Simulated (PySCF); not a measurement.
C3H9Si (charge +1): spin–spin coupling calculation

C3H9Si, charge +1, SMILES C[Si+](C)C, computed with wB97X-D/pcSseg-0 indirect spin-spin coupling, non-relativistic, gas phase (PySCF 2.14.0).

The geometry comes from this level: GFN2-xTB. Figures and captions count atoms from 1; the log counts them from 0 in places.

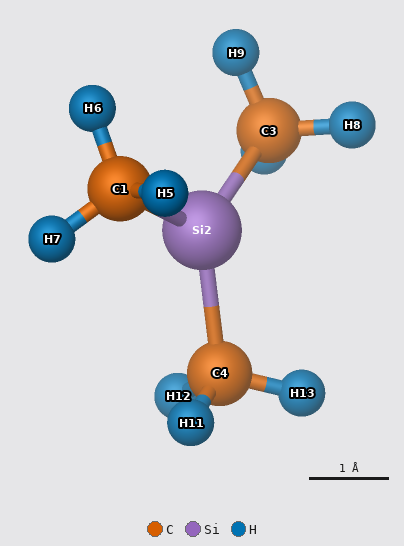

Fig. 1: The structure as given in the input (ball-and-stick view, seen at a tilt; atoms are numbered from 1 in the order of the input).

### Results in brief

- outcome: converged
- total energy: −408.333747 hartree
- HOMO: −16.87 eV
- LUMO: −6.31 eV
- hardware: 1 CPU thread, shared host
- wall time: 4.2 s
- peak memory: 0.44 GiB

### Notes

Settings noted for this run: wB97X-D/pcSseg-0.

### The input
```
{"job": {"kind": "j", "xc": "wB97X-D", "basis": "pcSseg-0"}, "charge": 1, "multiplicity": 1}
C     -0.508477     1.816944    -0.005235
Si     0.006547     0.009730    -0.017251
C      1.820440    -0.477341     0.053496
C     -1.309959    -1.331281    -0.062559
H     -0.785997     2.135970     0.999552
H      0.291758     2.476514    -0.341544
H     -1.374753     1.992748    -0.643812
H      2.100275    -0.800181     1.056457
H      2.479170     0.348935    -0.214831
H      2.040580    -1.307762    -0.617979
H     -2.308752    -0.928313     0.108045
H     -1.325315    -1.840465    -1.026306
H     -1.129906    -2.095013     0.694239
```

The first line tells a small driver script what to run in PySCF; the rest is the geometry in Å.

Launched with:
```bash
OMP_NUM_THREADS=1 python <driver script> task.json out
```

### Output
```
coarse grid: 10464 points
cycle   1  E = -408.2710419914  dE =  3.013e-01  |g| = 3.202e-01  |ddm| = 3.160e+00
cycle   2  E = -408.3006090480  dE = -2.957e-02  |g| = 1.613e-01  |ddm| = 7.913e-01
cycle   3  E = -408.3078329867  dE = -7.224e-03  |g| = 3.188e-02  |ddm| = 2.442e-01
cycle   4  E = -408.3080850227  dE = -2.520e-04  |g| = 9.326e-03  |ddm| = 4.851e-02
cycle   5  E = -408.3081126958  dE = -2.767e-05  |g| = 9.067e-04  |ddm| = 1.474e-02
cycle   6  E = -408.3081133929  dE = -6.971e-07  |g| = 1.520e-04  |ddm| = 4.500e-03
final grid: 93904 points
cycle   7  E = -408.3337389797  dE = -5.041e-05  |g| = 5.841e-03  |ddm| = 2.693e-02
cycle   8  E = -408.3337431268  dE = -4.147e-06  |g| = 4.242e-03  |ddm| = 8.085e-03
cycle   9  E = -408.3337474592  dE = -4.332e-06  |g| = 2.086e-04  |ddm| = 3.673e-03
cycle  10  E = -408.3337474813  dE = -2.206e-08  |g| = 4.582e-05  |ddm| = 7.349e-04
cycle  11  E = -408.3337474820  dE = -7.445e-10  |g| = 1.096e-05  |ddm| = 1.217e-04
```

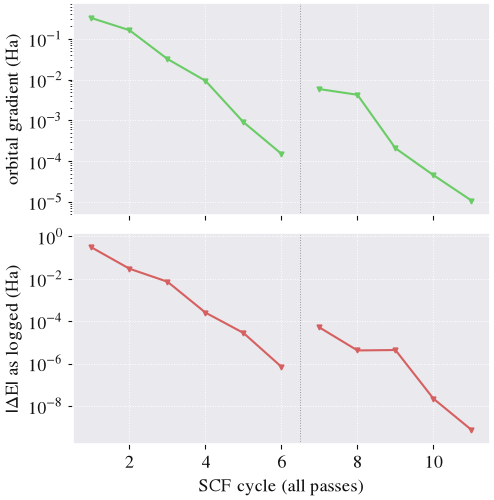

Fig. 2: Convergence of the self-consistent field: orbital gradient and size of the energy change against the SCF cycle. The dotted line marks the change from a coarse to the final integration grid. The first 6 cycles use a coarse grid, the final grid takes over at cycle 7, and the field converges after 11 cycles in all.

```
converged SCF energy = -408.3337474820

Indirect spin-spin couplings (Hz)
  i      j    bonds     total        FC       PSO       DSO        SD
  0 C    1 Si   1    -70.437   -77.960     7.892    -0.068    -0.301
  0 C    2 C    2      6.588     7.042    -0.405    -0.049         -
  0 C    3 C    2      6.686     7.121    -0.388    -0.047         -
  0 C    4 H    1    131.552   129.080     1.804     0.668         -
  0 C    5 H    1    137.282   134.986     1.651     0.646         -
  0 C    6 H    1    135.647   133.298     1.695     0.653         -
  0 C    7 H    3      0.072     0.287     0.037    -0.252         -
  0 C    8 H    3      0.422     0.540    -0.105    -0.013         -
  0 C    9 H    3      2.690     2.997     0.053    -0.360         -
  0 C   10 H    3      0.526     0.627    -0.108     0.007         -
  0 C   11 H    3      0.331     0.559     0.048    -0.276         -
  0 C   12 H    3      2.346     2.627     0.059    -0.341         -
  1 Si   2 C    1    -70.226   -77.665     7.816    -0.068    -0.309
  1 Si   3 C    1    -69.918   -77.338     7.812    -0.068    -0.324
  1 Si   4 H    2     -1.975    -1.946     0.244     0.127    -0.402
  1 Si   5 H    2      7.848     6.217     1.503     0.143    -0.014
  1 Si   6 H    2      5.228     3.999     1.169     0.137    -0.077
  1 Si   7 H    2     -1.585    -1.629     0.292     0.128    -0.376
  1 Si   8 H    2      8.481     6.778     1.564     0.143    -0.003
  1 Si   9 H    2      4.420     3.337     1.052     0.136    -0.106
  1 Si  10 H    2      8.739     6.922     1.658     0.141     0.018
  1 Si  11 H    2     -0.209    -0.369     0.366     0.131    -0.337
  1 Si  12 H    2      2.856     1.982     0.889     0.135    -0.149
  2 C    3 C    2      6.292     6.715    -0.377    -0.046         -
  2 C    4 H    3     -0.202     0.004     0.030    -0.237         -
  2 C    5 H    3      0.307     0.427    -0.100    -0.020         -
  2 C    6 H    3      3.005     3.321     0.053    -0.370         -
  2 C    7 H    1    131.957   129.490     1.801     0.667         -
  2 C    8 H    1    137.581   135.286     1.651     0.645         -
  2 C    9 H    1    135.373   133.006     1.713     0.655         -
  2 C   10 H    3      4.576     4.921     0.057    -0.402         -
  2 C   11 H    3     -0.816    -0.675     0.001    -0.141         -
  2 C   12 H    3     -0.457    -0.347    -0.050    -0.060         -
  3 C    4 H    3     -0.800    -0.632     0.008    -0.175         -
  3 C    5 H    3      4.296     4.631     0.058    -0.393         -
  3 C    6 H    3     -0.102     0.014    -0.078    -0.037         -
  3 C    7 H    3     -0.771    -0.625     0.012    -0.158         -
  3 C    8 H    3      4.351     4.690     0.059    -0.398         -
  3 C    9 H    3     -0.266    -0.158    -0.062    -0.046         -
  3 C   10 H    1    137.678   135.379     1.653     0.647         -
  3 C   11 H    1    133.192   130.735     1.792     0.666         -
  3 C   12 H    1    134.887   132.492     1.737     0.659         -
  4 H    5 H    2    -13.597   -12.357     1.144    -2.384         -
  4 H    6 H    2    -14.180   -12.982     1.160    -2.358         -
  4 H    7 H    4      1.893     2.340     0.106    -0.552         -
  4 H    8 H    4     -0.158     0.289     0.188    -0.635         -
  4 H    9 H    4     -1.655    -0.572     0.425    -1.508         -
  4 H   11 H    4     -0.186     0.775     0.403    -1.364         -
  4 H   12 H    4      0.833     1.443     0.198    -0.807         -
  5 H    6 H    2    -11.531   -10.195     1.106    -2.443         -
  5 H    8 H    4      0.474    -0.106    -0.375     0.955         -
  5 H    9 H    4     -0.819    -0.150     0.283    -0.952         -
  5 H   10 H    4     -0.777     0.086     0.382    -1.245         -
  5 H   11 H    4      0.189     1.106     0.329    -1.247         -
  5 H   12 H    4     -1.565    -0.452     0.428    -1.542         -
  6 H    7 H    4     -1.805    -0.713     0.424    -1.516         -
  6 H    8 H    4     -0.861    -0.145     0.307    -1.023         -
  6 H    9 H    4      1.080     2.027     0.333    -1.280         -
  6 H   10 H    4      0.415     0.014    -0.272     0.673         -
  6 H   12 H    4     -0.345     0.504     0.369    -1.218         -
  7 H    8 H    2    -13.408   -12.154     1.139    -2.392         -
  7 H    9 H    2    -14.297   -13.107     1.163    -2.354         -
  7 H   10 H    4     -0.883     0.001     0.338    -1.221         -
  7 H   11 H    4      0.709     1.386     0.303    -0.980         -
  7 H   12 H    4      0.713     0.624    -0.123     0.212         -
  8 H    9 H    2    -11.681   -10.351     1.106    -2.436         -
  8 H   10 H    4     -0.400     0.718     0.430    -1.548         -
  8 H   11 H    4     -0.779     0.065     0.324    -1.168         -
  8 H   12 H    4     -0.986    -0.043     0.396    -1.339         -
  9 H   10 H    4     -0.994    -0.066     0.392    -1.320         -
  9 H   11 H    4      0.540     0.384    -0.153     0.308         -
  9 H   12 H    4      0.489     0.541    -0.015    -0.037         -
 10 H   11 H    2    -13.122   -11.852     1.132    -2.402         -
 10 H   12 H    2    -11.869   -10.555     1.105    -2.419         -
 11 H   12 H    2    -14.499   -13.315     1.169    -2.353         -
```

Hardware: one thread of Intel Xeon Platinum 8488C. The machine was shared with other jobs.
